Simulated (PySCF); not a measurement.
## EPR calculation of C6H7O

- system: C6H7O, multiplicity 2
- method: UKS B3LYP, pcH-1 on C H O, non-relativistic, mean-field spin-orbit, GIAO (PySCF 2.14.0)

It belongs to a series of runs on one base structure; here: H removed from sp3 C.

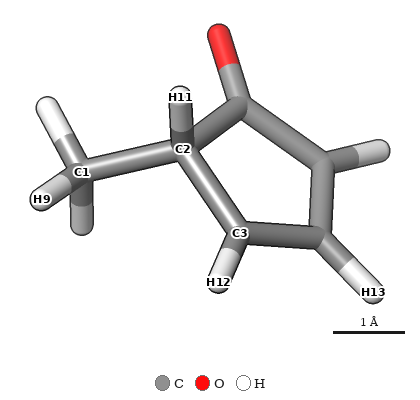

Fig. 1: The structure (stick view, seen at a tilt; atoms are numbered from 1 in the order of the input).

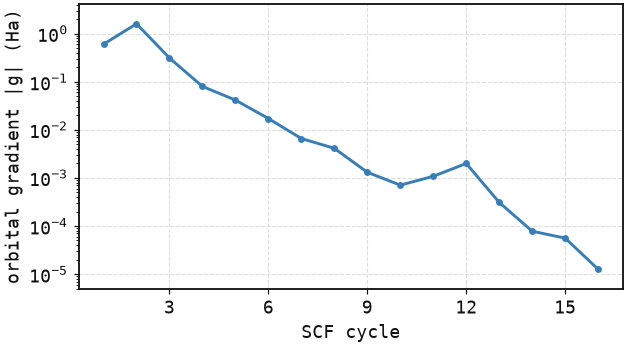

Fig. 2: Convergence of the self-consistent field: orbital gradient |g| against the SCF cycle. All cycles printed in the log are drawn one after another.

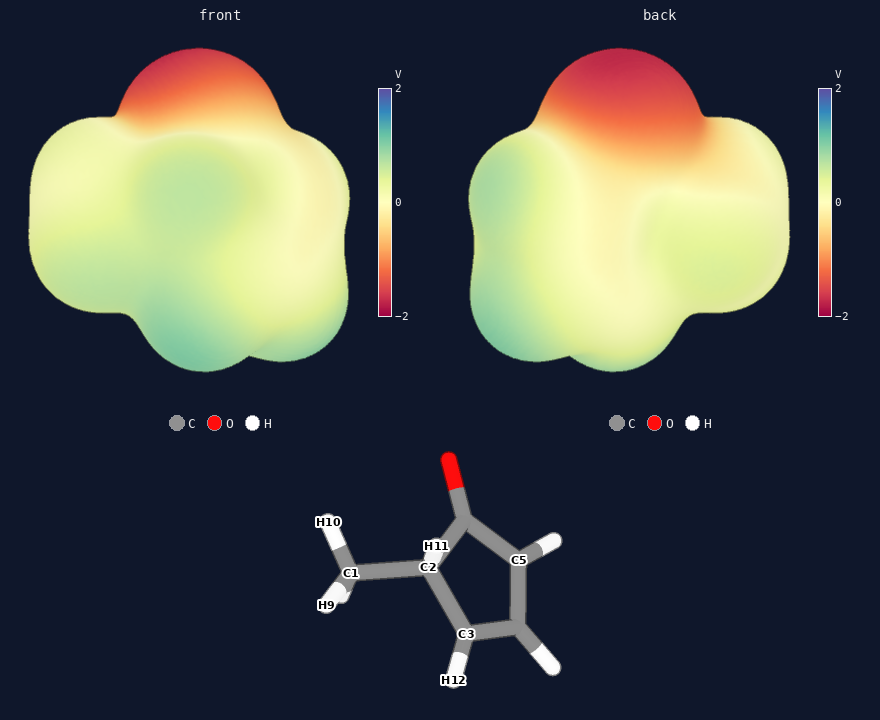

Fig. 3: The molecular electrostatic potential painted on the density surface at 0.001 e/bohr³, seen at a tilt and from behind; the colour scale runs from red (negative) to blue (positive). The bare structure is drawn below in the same view.

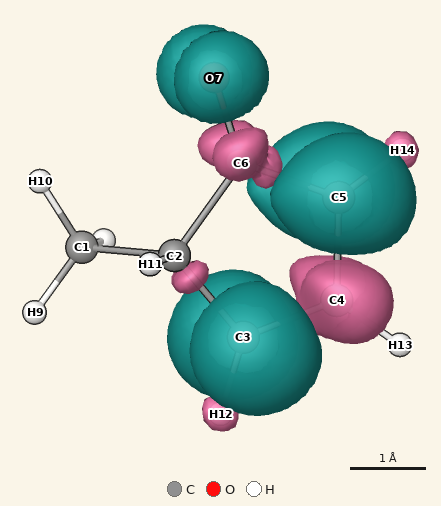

Fig. 4: Isosurfaces of the spin density at +0.02 (teal) and −0.02 e/Å³ (pink), seen at a tilt. The unpaired spin (1 electron) lies mostly on C3 (about 0.4), C5 (about 0.4) and O7 (about 0.2), in electrons by Hirshfeld's partition.

These pictures come from the run below.

Input
```
{"job": {"kind": "epr", "basis": "pcH-1"}, "charge": 0, "multiplicity": 2}
C      1.753447    -0.272957     0.343449
C      0.524917     0.316925    -0.352691
C     -0.360348    -0.698095    -0.982596
C     -1.634062    -0.599974    -0.487905
C     -1.714374     0.411453     0.467621
C     -0.419914     1.026322     0.632694
O     -0.101438     1.928283     1.385227
H      1.448493    -1.025204     1.067398
H      2.423632    -0.732041    -0.379434
H      2.283988     0.517639     0.867211
H      0.865137     1.049794    -1.093177
H     -0.014332    -1.413752    -1.706517
H     -2.461273    -1.219879    -0.789695
H     -2.594550     0.711012     1.006249
```

The first line tells a small driver script what to run in PySCF; the rest is the geometry in Å.

Launched with:
```bash
OMP_NUM_THREADS=1 python <driver script> task.json out
```

What the program printed
```
UKS, coarse grid
  cycle   1  E = -307.89521482  |g| = 6.05e-01
  cycle   2  E = -306.69740644  |g| = 1.61e+00
  cycle   3  E = -307.99175090  |g| = 3.13e-01
  cycle   4  E = -308.04438763  |g| = 8.00e-02
  cycle   5  E = -308.04711602  |g| = 4.17e-02
  cycle   6  E = -308.04801801  |g| = 1.72e-02
  cycle   7  E = -308.04823784  |g| = 6.61e-03
  cycle   8  E = -308.04828739  |g| = 4.13e-03
  cycle   9  E = -308.04830477  |g| = 1.31e-03
  cycle  10  E = -308.04830584  |g| = 7.09e-04
UKS, final grid
  cycle   1  E = -308.04830850  |g| = 1.08e-03
  cycle   2  E = -308.04830746  |g| = 2.00e-03
  cycle   3  E = -308.04830902  |g| = 3.10e-04
  cycle   4  E = -308.04830906  |g| = 7.79e-05
  cycle   5  E = -308.04830907  |g| = 5.59e-05
  cycle   6  E = -308.04830907  |g| = 1.26e-05
E = -308.04830907 Eh   <S^2> = 0.7747 (exact 0.7500)
g shifts (ppm)      1          2          3
  rmc          -177       -177       -177
  gc             -6         33         36
  oz_so           1       1517       3470
  total        -182       1373       3328
hyperfine (MHz)  atom isotope    a_iso     a_fc   dipolar eigenvalues
    0   13C      11.65      11.65     -1.17     -0.86      2.03
    1   13C     -15.73     -15.73     -0.52     -0.14      0.66
    2   13C      47.80      47.80    -45.41    -43.90     89.31
    3   13C     -38.20     -38.20    -22.09      9.98     12.11
    4   13C      44.31      44.31    -42.84    -41.70     84.54
    5   13C     -25.12     -25.12     -7.09      1.13      5.95
    6   17O     -14.46     -14.46    -65.56     32.67     32.89
    7    1H      -0.66      -0.66     -2.44     -1.39      3.82
    8    1H      -0.61      -0.61     -2.07     -1.39      3.46
    9    1H       4.34       4.34     -1.79     -0.32      2.11
   10    1H      21.45      21.45     -3.91     -0.75      4.65
   11    1H     -37.57     -37.57    -22.19     -0.58     22.77
   12    1H       8.63       8.63     -4.13     -0.19      4.32
   13    1H     -35.45     -35.45    -20.32     -1.23     21.55
```

Key numbers

```tsv
quantity	value
outcome	converged
total energy	−308.048309 hartree
⟨S²⟩	0.775
isotropic g	2.0038
hardware	1 CPU thread, shared host
wall time	40 s
peak memory	0.92 GiB
```

Hardware: one thread of Arm Neoverse V2. The machine was shared with other jobs.
